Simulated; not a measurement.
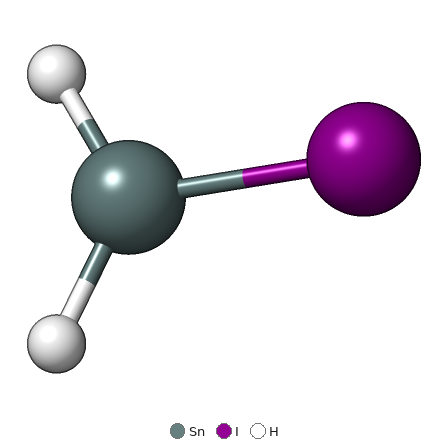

Charge +1, singlet. The geometry was computed by an optimisation with PBE0-D4/def2-TZVP. No frequency run is at hand to confirm it as a minimum. Level of theory: RKS PBE0-D4/def2-TZVPP, core potentials on I, Sn.

Computed properties:

The species is H₂ISn⁺ (`[SnH2+][I]`).
- HOMO energy (Kohn–Sham orbital): −13.11 eV
- LUMO energy (Kohn–Sham orbital): −8.74 eV
- HOMO–LUMO gap: 4.38 eV

Cost: the PBE0-D4/def2-TZVPP run behind this (4 atoms in its input) took 1.5 s of wall time on 2 threads of AMD EPYC 7B13. The host was shared with other jobs. The program was a development build.
